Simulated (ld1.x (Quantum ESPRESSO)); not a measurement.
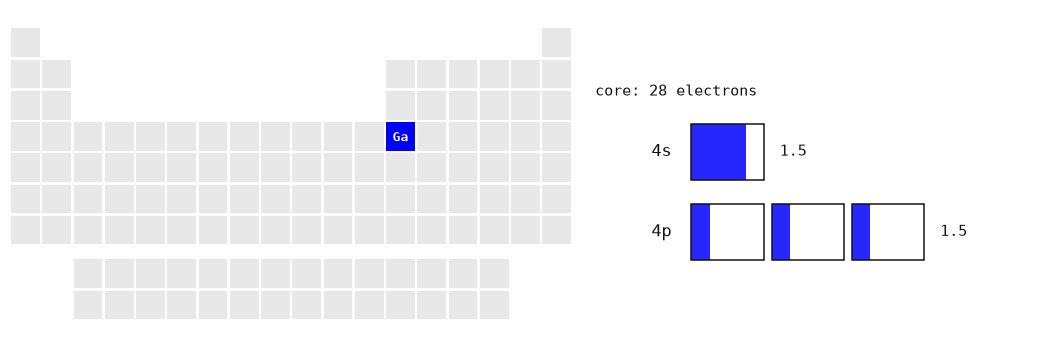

Left, the place of gallium in the periodic table; right, the valence shells of the reference configuration: a box for each of the 2l + 1 orbitals, shaded by the share of the shell that is filled, with the electron count at the right.

## Ga: pseudopotential generation (part 1 of 2)

- system: gallium (Ga, Z = 31), core [Ar] 3d10, reference valence 4s1.5 4p1.5, valence charge 3.
- method: TM potential, revPBE, scalar-relativistic, made with ld1.x (Quantum ESPRESSO) 7.5

## Input
```
 &input
   title='Ga', zed=31., rel=1, dft='REVPBE', iswitch=3,
   config='[Ar] 3d10 4s1.5 4p1.5',
   nld=2, rlderiv=2.05, eminld=-3.0, emaxld=5.0, deld=0.02
 /
 &inputp
   pseudotype=2, tm=.true., lloc=1,
   nlcc=.false.,
   file_pseudopw='Ga.UPF', file_wfcaegen='ae.wfc', file_wfcncgen='nc.wfc', file_beta='beta', file_chi='chi'
 /
2
4S  1  0   1.50   0.00  1.90  1.90  0.0
4P  2  1   1.50   0.00  1.90  1.90  0.0
 &test
   configts(1)='4s1.5 4p1.5'
 /
```

## Input of the test run
```
 &input
   title='Ga', zed=31., rel=1, dft='REVPBE', iswitch=2,
   config='[Ar] 3d10 4s1.5 4p1.5'
 /
 &test
   file_pseudo='Ga.UPF', nconf=8,
   configts(1)='4s1.5 4p1.5',
   configts(2)='4s2 4p1',
   configts(3)='4s2 4p0',
   configts(4)='4s1 4p0',
   configts(5)='4s1 4p1',
   configts(6)='4s1 4p2',
   configts(7)='4s2 4p1.3',
   configts(8)='4s2 4p0.5'
 /
```

Launched with:
```bash
ld1.x < Ga.in > Ga.out
```

## The program's output
```
     Program LD1 v.7.5
     --------------------------- All-electron run ----------------------------

     Ga
     scalar relativistic calculation

     atomic number is 31.00
     dft =REVPBE   lsd =0 sic =0 latt =0  beta=0.20 tr2=1.0E-14
     Exchange-correlation= REVPBE
                           (   1   4   4   4   0   0   0)
     mesh =1205 r(mesh) = 101.09016 a.u. xmin = -7.00 dx = 0.01250
     1 Ry =  13.60569312 eV, c = 137.03599908

     n l     nl                  e(Ry)          e(Ha)          e(eV)
     1 0     1S 1( 2.00)      -752.0161      -376.0080    -10231.6997
     2 0     2S 1( 2.00)       -92.8580       -46.4290     -1263.3970
     2 1     2P 1( 6.00)       -80.8257       -40.4129     -1099.6903
     3 0     3S 1( 2.00)       -10.9649        -5.4825      -149.1854
     3 1     3P 1( 6.00)        -7.3394        -3.6697       -99.8582
     3 2     3D 1(10.00)        -1.4756        -0.7378       -20.0764
     4 0     4S 1( 1.50)        -0.6944        -0.3472        -9.4476
     4 1     4P 1( 1.50)        -0.2154        -0.1077        -2.9305

     final scf error:  5.1E-15 reached in  29 iterations

     Etot =   -3887.956953 Ry,   -1943.978477 Ha,  -52898.349179 eV

     Ekin =    3954.068562 Ry,    1977.034281 Ha,   53797.843440 eV
     Encl =   -9367.011137 Ry,   -4683.505569 Ha, -127444.679014 eV
     Eh   =    1676.185316 Ry,     838.092658 Ha,   22805.663033 eV
     Exc  =    -151.199694 Ry,     -75.599847 Ha,   -2057.176639 eV

     normalization and overlap integrals

     s(1S/1S) =  1.000000  <r> =   0.0486  <r2> =    0.0032  r(max) =   0.0319
     s(2S/2S) =  1.000000  <r> =   0.2178  <r2> =    0.0560  r(max) =   0.1833
     s(2P/2P) =  1.000000  <r> =   0.1907  <r2> =    0.0446  r(max) =   0.1464
     s(3S/3S) =  1.000000  <r> =   0.6517  <r2> =    0.4904  r(max) =   0.5647
     s(3P/3P) =  1.000000  <r> =   0.6791  <r2> =    0.5439  r(max) =   0.5647
     s(3D/3D) =  1.000000  <r> =   0.8080  <r2> =    0.8555  r(max) =   0.5371
     s(4S/4S) =  1.000000  <r> =   2.3210  <r2> =    6.2603  r(max) =   1.8984
     s(4P/4P) =  1.000000  <r> =   3.3185  <r2> =   13.2892  r(max) =   2.4993

     ------------------------ End of All-electron run ------------------------

     --------------------- Generating NC pseudopotential ---------------------

      Generating local pot.: lloc=1, matching radius rcloc =   1.9000

      Wfc   4S  rcut= 1.898  Using Troullier-Martins method

     ------------------- End of pseudopotential generation -------------------

     --------------------------- All-electron run ----------------------------

     Ga
     scalar relativistic calculation

     atomic number is 31.00
     dft =REVPBE   lsd =0 sic =0 latt =0  beta=0.20 tr2=1.0E-14
     Exchange-correlation= REVPBE
                           (   1   4   4   4   0   0   0)
     mesh =1205 r(mesh) = 101.09016 a.u. xmin = -7.00 dx = 0.01250
     1 Ry =  13.60569312 eV, c = 137.03599908

     n l     nl                  e(Ry)          e(Ha)          e(eV)
     1 0     1S 1( 2.00)      -752.0161      -376.0080    -10231.6997
     2 0     2S 1( 2.00)       -92.8580       -46.4290     -1263.3970
     2 1     2P 1( 6.00)       -80.8257       -40.4129     -1099.6903
     3 0     3S 1( 2.00)       -10.9649        -5.4825      -149.1854
     3 1     3P 1( 6.00)        -7.3394        -3.6697       -99.8582
     3 2     3D 1(10.00)        -1.4756        -0.7378       -20.0764
     4 0     4S 1( 1.50)        -0.6944        -0.3472        -9.4476
     4 1     4P 1( 1.50)        -0.2154        -0.1077        -2.9305

     final scf error:  5.1E-15 reached in  29 iterations

     Etot =   -3887.956953 Ry,   -1943.978477 Ha,  -52898.349179 eV

     Ekin =    3954.068562 Ry,    1977.034281 Ha,   53797.843440 eV
     Encl =   -9367.011137 Ry,   -4683.505569 Ha, -127444.679014 eV
     Eh   =    1676.185316 Ry,     838.092658 Ha,   22805.663033 eV
     Exc  =    -151.199694 Ry,     -75.599847 Ha,   -2057.176639 eV

     normalization and overlap integrals

     s(1S/1S) =  1.000000  <r> =   0.0486  <r2> =    0.0032  r(max) =   0.0319
     s(2S/2S) =  1.000000  <r> =   0.2178  <r2> =    0.0560  r(max) =   0.1833
     s(2P/2P) =  1.000000  <r> =   0.1907  <r2> =    0.0446  r(max) =   0.1464
     s(3S/3S) =  1.000000  <r> =   0.6517  <r2> =    0.4904  r(max) =   0.5647
     s(3P/3P) =  1.000000  <r> =   0.6791  <r2> =    0.5439  r(max) =   0.5647
     s(3D/3D) =  1.000000  <r> =   0.8080  <r2> =    0.8555  r(max) =   0.5371
     s(4S/4S) =  1.000000  <r> =   2.3210  <r2> =    6.2603  r(max) =   1.8984
     s(4P/4P) =  1.000000  <r> =   3.3185  <r2> =   13.2892  r(max) =   2.4993

     ------------------------ End of All-electron run ------------------------

     Computing logarithmic derivative in   2.05913
     Computing logarithmic derivative in   2.05913
     Computing the partial wave expansion
     R is outside the sphere for l=    0 j= 0.00
       no projector for channel:   1

     ---------------------- Testing the pseudopotential ----------------------

     Ga
     scalar relativistic calculation

     atomic number is 31.00   valence charge is  3.00
     dft =REVPBE   lsd =0 sic =0 latt =0  beta=0.20 tr2=1.0E-14
     mesh =1205 r(mesh) = 101.09016 xmin = -7.00 dx = 0.01250

     n l     nl             e AE (Ry)        e PS (Ry)    De AE-PS (Ry)
     1 0     4S   1( 1.50)       -0.69439       -0.69439        0.00000
     2 1     4P   1( 1.50)       -0.21539       -0.21539       -0.00000

     eps = 3.3E-15  iter = 16

     Etot =   -3887.956953 Ry,   -1943.978477 Ha,  -52898.349179 eV
     Etotps =    -3.943975 Ry,      -1.971988 Ha,     -53.660520 eV

     Ekin =       1.533805 Ry,       0.766903 Ha,      20.868486 eV
     Encl =      -7.157744 Ry,      -3.578872 Ha,     -97.386072 eV
     Ehrt =       2.922931 Ry,       1.461465 Ha,      39.768496 eV
     Ecxc =      -1.231453 Ry,      -0.615726 Ha,     -16.754769 eV
     Epseu=      -0.011514 Ry,      -0.005757 Ha,      -0.156661 eV

     ---------------------- End of pseudopotential test ----------------------
```

## Output of the test run (extracts)
```
     ---------------------- Testing the pseudopotential ----------------------

     Ga
     scalar relativistic calculation

     atomic number is 31.00   valence charge is  3.00
     dft =REVPBE   lsd =0 sic =0 latt =0  beta=0.20 tr2=1.0E-14
     mesh =1205 r(mesh) = 101.09016 xmin = -7.00 dx = 0.01250

     n l     nl             e AE (Ry)        e PS (Ry)    De AE-PS (Ry)
     1 0     4S   1( 1.50)       -0.69439       -0.69439        0.00000
     2 1     4P   1( 1.50)       -0.21539       -0.21539       -0.00000

     eps = 3.2E-15  iter = 16

     Etot =   -3887.956953 Ry,   -1943.978477 Ha,  -52898.349179 eV
     Etotps =    -3.943975 Ry,      -1.971988 Ha,     -53.660520 eV

     Ekin =       1.533805 Ry,       0.766903 Ha,      20.868486 eV
     Encl =      -7.157744 Ry,      -3.578872 Ha,     -97.386072 eV
     Ehrt =       2.922931 Ry,       1.461465 Ha,      39.768496 eV
     Ecxc =      -1.231453 Ry,      -0.615726 Ha,     -16.754769 eV
     Epseu=      -0.011514 Ry,      -0.005757 Ha,      -0.156661 eV

     ---------------------- End of pseudopotential test ----------------------

     ---------------------- Testing the pseudopotential ----------------------

     Ga
     scalar relativistic calculation

     atomic number is 31.00   valence charge is  3.00
     dft =REVPBE   lsd =0 sic =0 latt =0  beta=0.20 tr2=1.0E-14
     mesh =1205 r(mesh) = 101.09016 xmin = -7.00 dx = 0.01250

     n l     nl             e AE (Ry)        e PS (Ry)    De AE-PS (Ry)
     1 0     4S   1( 2.00)       -0.65282       -0.65287        0.00005
     2 1     4P   1( 1.00)       -0.18584       -0.18500       -0.00084

     eps = 8.5E-15  iter = 18

     Etot =   -3888.193501 Ry,   -1944.096750 Ha,  -52901.567573 eV
     Etotps =    -4.180796 Ry,      -2.090398 Ha,     -56.882632 eV
     dEtot_ae =      -0.236548 Ry
     dEtot_ps =      -0.236821 Ry,   Delta E=       0.000273 Ry

     Ekin =       1.440520 Ry,       0.720260 Ha,      19.599270 eV
     Encl =      -7.370836 Ry,      -3.685418 Ha,    -100.285336 eV
     Ehrt =       3.047230 Ry,       1.523615 Ha,      41.459680 eV
     Ecxc =      -1.283026 Ry,      -0.641513 Ha,     -17.456452 eV
     Epseu=      -0.014685 Ry,      -0.007342 Ha,      -0.199794 eV

     ---------------------- End of pseudopotential test ----------------------

     ---------------------- Testing the pseudopotential ----------------------

     Ga
     scalar relativistic calculation

     atomic number is 31.00   valence charge is  3.00
     dft =REVPBE   lsd =0 sic =0 latt =0  beta=0.20 tr2=1.0E-14
     mesh =1205 r(mesh) = 101.09016 xmin = -7.00 dx = 0.01250

     n l     nl             e AE (Ry)        e PS (Ry)    De AE-PS (Ry)
     1 0     4S   1( 2.00)       -1.19240       -1.19544        0.00304
     2 1     4P   1( 0.00)       -0.66052       -0.65908       -0.00144

     eps = 3.1E-15  iter = 19

     Etot =   -3887.780249 Ry,   -1943.890125 Ha,  -52895.945002 eV
     Etotps =    -3.768642 Ry,      -1.884321 Ha,     -51.274992 eV
     dEtot_ae =       0.176704 Ry
     dEtot_ps =       0.175333 Ry,   Delta E=       0.001371 Ry

     Ekin =       1.056881 Ry,       0.528440 Ha,      14.379599 eV
     Encl =      -5.516659 Ry,      -2.758329 Ha,     -75.057969 eV
     Ehrt =       1.629244 Ry,       0.814622 Ha,      22.166993 eV
     Ecxc =      -0.919858 Ry,      -0.459929 Ha,     -12.515310 eV
     Epseu=      -0.018250 Ry,      -0.009125 Ha,      -0.248304 eV

     ---------------------- End of pseudopotential test ----------------------

     ---------------------- Testing the pseudopotential ----------------------

     Ga
     scalar relativistic calculation

     atomic number is 31.00   valence charge is  3.00
     dft =REVPBE   lsd =0 sic =0 latt =0  beta=0.20 tr2=1.0E-14
     mesh =1205 r(mesh) = 101.09016 xmin = -7.00 dx = 0.01250

     n l     nl             e AE (Ry)        e PS (Ry)    De AE-PS (Ry)
     1 0     4S   1( 1.00)       -1.90196       -1.89897       -0.00298
     2 1     4P   1( 0.00)       -1.29267       -1.28697       -0.00571  !

     eps = 3.8E-15  iter = 16

     Etot =   -3886.238157 Ry,   -1943.119078 Ha,  -52874.963765 eV
     Etotps =    -2.223512 Ry,      -1.111756 Ha,     -30.252421 eV
     dEtot_ae =       1.718796 Ry
     dEtot_ps =       1.720463 Ry,   Delta E=      -0.001667 Ry

     Ekin =       0.620462 Ry,       0.310231 Ha,       8.441820 eV
     Encl =      -2.857184 Ry,      -1.428592 Ha,     -38.873972 eV
     Ehrt =       0.431944 Ry,       0.215972 Ha,       5.876903 eV
     Ecxc =      -0.406217 Ry,      -0.203108 Ha,      -5.526860 eV
     Epseu=      -0.012518 Ry,      -0.006259 Ha,      -0.170312 eV

     ---------------------- End of pseudopotential test ----------------------

     ---------------------- Testing the pseudopotential ----------------------

     Ga
     scalar relativistic calculation

     atomic number is 31.00   valence charge is  3.00
     dft =REVPBE   lsd =0 sic =0 latt =0  beta=0.20 tr2=1.0E-14
     mesh =1205 r(mesh) = 101.09016 xmin = -7.00 dx = 0.01250

     n l     nl             e AE (Ry)        e PS (Ry)    De AE-PS (Ry)
     1 0     4S   1( 1.00)       -1.27212       -1.27364        0.00152
     2 1     4P   1( 1.00)       -0.72412       -0.72622        0.00210

     eps = 5.7E-15  iter = 18

     Etot =   -3887.240057 Ry,   -1943.620028 Ha,  -52888.595308 eV
     Etotps =    -3.226175 Ry,      -1.613087 Ha,     -43.894345 eV
     dEtot_ae =       0.716896 Ry
     dEtot_ps =       0.717801 Ry,   Delta E=      -0.000904 Ry

     Ekin =       1.277951 Ry,       0.638976 Ha,      17.387415 eV
     Encl =      -5.125771 Ry,      -2.562886 Ha,     -69.739674 eV
     Ehrt =       1.450744 Ry,       0.725372 Ha,      19.738380 eV
     Ecxc =      -0.819500 Ry,      -0.409750 Ha,     -11.149868 eV
     Epseu=      -0.009599 Ry,      -0.004799 Ha,      -0.130598 eV

     ---------------------- End of pseudopotential test ----------------------

     ---------------------- Testing the pseudopotential ----------------------

     Ga
     scalar relativistic calculation

     atomic number is 31.00   valence charge is  3.00
     dft =REVPBE   lsd =0 sic =0 latt =0  beta=0.20 tr2=1.0E-14
     mesh =1205 r(mesh) = 101.09016 xmin = -7.00 dx = 0.01250

     n l     nl             e AE (Ry)        e PS (Ry)    De AE-PS (Ry)
     1 0     4S   1( 1.00)       -0.73245       -0.73149       -0.00096
     2 1     4P   1( 2.00)       -0.24288       -0.24332        0.00044

     eps = 3.1E-15  iter = 21

     Etot =   -3887.714785 Ry,   -1943.857392 Ha,  -52895.054308 eV
     Etotps =    -3.702112 Ry,      -1.851056 Ha,     -50.369794 eV
     dEtot_ae =       0.242169 Ry
     dEtot_ps =       0.241864 Ry,   Delta E=       0.000305 Ry

     Ekin =       1.635872 Ry,       0.817936 Ha,      22.257175 eV
     Encl =      -6.958083 Ry,      -3.479042 Ha,     -94.669549 eV
     Ehrt =       2.816559 Ry,       1.408280 Ha,      38.321240 eV
     Ecxc =      -1.188483 Ry,      -0.594242 Ha,     -16.170136 eV
     Epseu=      -0.007976 Ry,      -0.003988 Ha,      -0.108524 eV

     ---------------------- End of pseudopotential test ----------------------

     ---------------------- Testing the pseudopotential ----------------------

     Ga
     scalar relativistic calculation

     atomic number is 31.00   valence charge is  3.00
     dft =REVPBE   lsd =0 sic =0 latt =0  beta=0.20 tr2=1.0E-14
     mesh =1205 r(mesh) = 101.09016 xmin = -7.00 dx = 0.01250

     n l     nl             e AE (Ry)        e PS (Ry)    De AE-PS (Ry)
     1 0     4S   1( 2.00)       -0.52151       -0.52146       -0.00005
     2 1     4P   1( 1.30)       -0.07202       -0.07156       -0.00046

     eps = 7.0E-15  iter = 26

     Etot =   -3888.231719 Ry,   -1944.115860 Ha,  -52902.087565 eV
     Etotps =    -4.218822 Ry,      -2.109411 Ha,     -57.400003 eV
     dEtot_ae =      -0.274766 Ry
     dEtot_ps =      -0.274847 Ry,   Delta E=       0.000081 Ry

     Ekin =       1.491685 Ry,       0.745843 Ha,      20.295410 eV
     Encl =      -7.795481 Ry,      -3.897741 Ha,    -106.062922 eV
     Ehrt =       3.464475 Ry,       1.732237 Ha,      47.136581 eV
     Ecxc =      -1.365370 Ry,      -0.682685 Ha,     -18.576811 eV
     Epseu=      -0.014131 Ry,      -0.007065 Ha,      -0.192260 eV

     ---------------------- End of pseudopotential test ----------------------

     ---------------------- Testing the pseudopotential ----------------------

     Ga
     scalar relativistic calculation

     atomic number is 31.00   valence charge is  3.00
     dft =REVPBE   lsd =0 sic =0 latt =0  beta=0.20 tr2=1.0E-14
     mesh =1205 r(mesh) = 101.09016 xmin = -7.00 dx = 0.01250

     n l     nl             e AE (Ry)        e PS (Ry)    De AE-PS (Ry)
     1 0     4S   1( 2.00)       -0.90728       -0.90841        0.00113
     2 1     4P   1( 0.50)       -0.40840       -0.40723       -0.00117

     eps = 8.0E-16  iter = 12

     Etot =   -3888.046402 Ry,   -1944.023201 Ha,  -52899.566200 eV
     Etotps =    -4.034199 Ry,      -2.017099 Ha,     -54.888073 eV
     dEtot_ae =      -0.089449 Ry
     dEtot_ps =      -0.090224 Ry,   Delta E=       0.000774 Ry

     Ekin =       1.288837 Ry,       0.644418 Ha,      17.535518 eV
     Encl =      -6.514366 Ry,      -3.257183 Ha,     -88.632461 eV
     Ehrt =       2.321256 Ry,       1.160628 Ha,      31.582301 eV
     Ecxc =      -1.113781 Ry,      -0.556891 Ha,     -15.153766 eV
     Epseu=      -0.016145 Ry,      -0.008073 Ha,      -0.219666 eV

     ---------------------- End of pseudopotential test ----------------------
```

(Continued in part 2.) Outcome of the run: generated, with a ghost state.

The calculation behind this took 1.7 s on one thread (processor not recorded).
